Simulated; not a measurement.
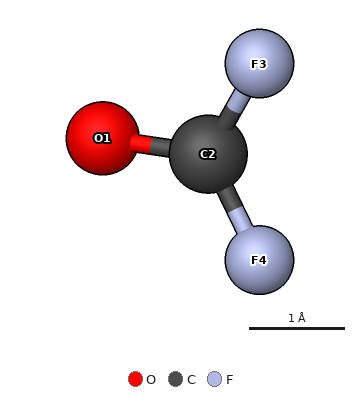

Fig. 1: The input geometry of run A (ball-and-stick view, seen at an oblique angle; atoms are numbered from 1 in the order of the input). Bond lengths as drawn: C–F 1.24 Å and C–O 1.26 Å.

## What a change does: single-point calculation on CF$_{2}$O

System: CF$_{2}$O, charge +1, multiplicity 2.
Method of run A: UKS r2SCAN-D4/def2-TZVPP.

The geometry comes from this level: PBE0-D4/def2-TZVPP. Text and figures count atoms from 1; the logs count them from 0 in places.

### Input file, run A
```yaml
crystal:
  periodic: [false, false, false]
  atoms:
    - { symbol: O, position_ang: [-0.15332788, 1.29901591, -0.19103138] }
    - { symbol: C, position_ang: [-0.00685796, 0.05838293, -0.00852789] }
    - { symbol: F, position_ang: [1.02466481, -0.50221991, -0.40482367] }
    - { symbol: F, position_ang: [-0.89608897, -0.58630891, 0.56506294] }
magnetization:
  spin_polarized: true
  initial_magnetization: 1
total_charge: 1
basis:
  gaussian: { orbitals: def2-TZVPP }
hamiltonian:
  xc: r2scan
  dispersion: d4
```

Launched with:
```bash
dft run input.yaml --threads 2 --pin off --max-ram 5120MiB --backend cpu --events-out ev --progress --plain --runs-dir out
```

Hardware: 2 threads of Arm Neoverse N1, 98 GiB of memory available, shared host.

### Output (run A)
```
Engine: dft, aarch64-unknown-linux-gnu
Functional definition: r2SCAN
  parameter k0 = 0.174
  parameter k1 = 0.065
  parameter a1 = 4.9479
  exchange = r2scan_x(k0 = k0, k1 = k1, a1 = a1)
  correlation = r2scan_c
643 factors; their error is unknown
mean field evaluation 1: about -8500.4297 eV, gradient 4.5e1 eV
mean field evaluation 2: about -8494.7536 eV, gradient 6.4e1 eV
mean field evaluation 4: about -8505.1200 eV, gradient 5.0e0 eV
mean field evaluation 8: about -8505.2159 eV, gradient 2.0e-1 eV
mean field evaluation 16: about -8505.2064 eV, gradient 1.1e-3 eV
mean field -8505.20637595 eV, -312.5605692802 hartree, gradient 3.7e-5 eV, S^2 0.755708; 1 other end points of the search recorded, 0 dependent functions left out
reference -8505.20638042 eV, -312.5605694443 hartree; 16, 15 occupied and 108, 109 virtual orbitals, 643 factors
Total energy: -8505.21409080 eV, -312.5608527958 hartree
```

The input of run B differs as follows (lines with − go, lines with + come):
```diff
-  xc: r2scan
+  xc: pbe
```

How does run B compare with run A?

The total energies belong to different methods, so their difference says nothing on which is more stable or more accurate. The functional changes from r2SCAN to PBE.

### Output (run B)
```
Engine: dft, aarch64-unknown-linux-gnu
Functional definition: PBE
  parameter kappa = 0.804
  parameter beta = 0.06672455060314922
  exchange = pbe_x(kappa = kappa, mu = beta*pi^2/3)
  correlation = pbe_c(beta = beta)
643 factors; their error is unknown
mean field evaluation 1: about -8495.0501 eV, gradient 4.8e1 eV
mean field evaluation 2: about -8485.3183 eV, gradient 7.6e1 eV
mean field evaluation 4: about -8500.3662 eV, gradient 8.3e0 eV
mean field evaluation 8: about -8500.6050 eV, gradient 2.0e-1 eV
mean field evaluation 16: about -8500.6051 eV, gradient 1.1e-5 eV
mean field evaluation 32: about -8499.8470 eV, gradient 8.6e0 eV
mean field -8500.60507037 eV, -312.3914744192 hartree, gradient 1.1e-5 eV, S^2 0.753383; 4 other end points of the search recorded, 0 dependent functions left out
reference -8500.60508691 eV, -312.3914750267 hartree; 16, 15 occupied and 108, 109 virtual orbitals, 643 factors
Total energy: -8500.63851985 eV, -312.3927036648 hartree
```

### The two runs side by side

```csv
quantity,run A,run B
outcome,converged,converged
total energy (hartree),−312.560853,−312.392704
⟨S²⟩,0.756,0.753
basis functions,124,124
wall time (shared host),6.6 s,5.1 s
```
